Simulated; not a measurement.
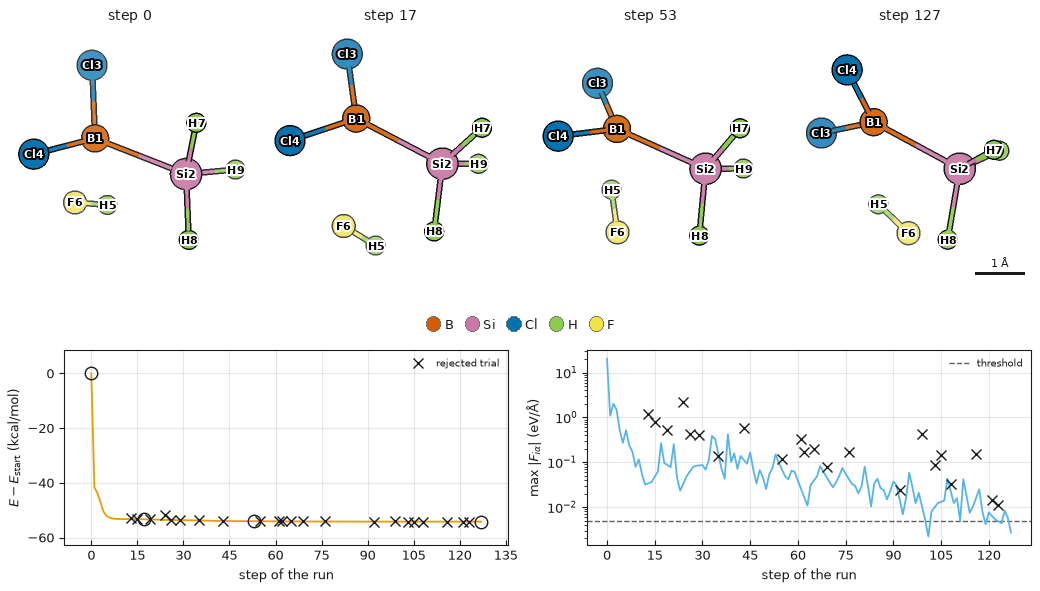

Frames of a relaxation of BSiH4Cl2F (started from a transition state, displaced along its imaginary mode), marked on the history of the run. A ball-and-stick model, seen from a free direction.

All numbers below come from an electronic-structure code, RKS PBE0-D4/def2-TZVP.

Input file:
```yaml
crystal:
  periodic: [false, false, false]
  atoms:
    - {symbol: B, position_ang: [-0.712313, -0.646339, 0.051243]}
    - {symbol: Si, position_ang: [0.392326, 1.071777, -0.228265]}
    - {symbol: Cl, position_ang: [-1.231439, -1.496666, -1.415979]}
    - {symbol: Cl, position_ang: [-1.757614, -0.683821, 1.483974]}
    - {symbol: H, position_ang: [0.934392, -1.032958, 0.457458]}
    - {symbol: F, position_ang: [0.789389, -1.746266, 0.631459]}
    - {symbol: H, position_ang: [-0.817782, 1.811634, -0.663225]}
    - {symbol: H, position_ang: [0.985475, 1.685779, 0.996417]}
    - {symbol: H, position_ang: [1.417566, 1.036760, -1.313082]}
basis:
  gaussian: {orbitals: def2-TZVP}
hamiltonian: {xc: pbe0, dispersion: d4}
relax: {f_tol: 0.005, max_steps: 200}
```

Run as
```bash
dft run in.yaml --threads 4 --pin off --events-out ev --progress --plain --max-ram 9574MiB
```

**What happens along the run?**

Over 105 accepted moves (127 points after the start) the energy falls by 54.2 kcal/mol. The largest force component goes from 20 to 0.0027 eV/Å. The line search rejected the trial steps at points 13, 15, 19, 24, 26, 29, 35, 43 and more of the run, counted from 0. The forces were under the threshold at step 101 (counted from 0), but the run went on from there. The atom that moves furthest after the best rigid fit is Cl4 (1.97 Å). By element the largest moves are Cl 1.97 Å, F 1.61 Å, H 0.99 Å, B 0.68 Å, Si 0.32 Å. Among the contacts that change: B1–F6 1.950 → 3.804 Å, B1–H5 1.740 → 3.109 Å, H5–F6 0.748 → 0.928 Å, B1–Si2 2.062 → 2.023 Å. Bond angles that change, for instance: B1–Si2–H7 91.0° → 109.7°, B1–Si2–H9 116.5° → 108.9°, B1–Si2–H8 116.4° → 108.7°. The run took 5.5 min on 4 threads of Arm Neoverse V2, on a shared host. From step 0 to 17: H5 moves most (1.32 Å), energy −53.3 kcal/mol. From step 17 to 53: H5 moves most (1.13 Å), energy −0.72 kcal/mol. From step 53 to 127: Cl4 moves most (1.46 Å), energy −0.15 kcal/mol.
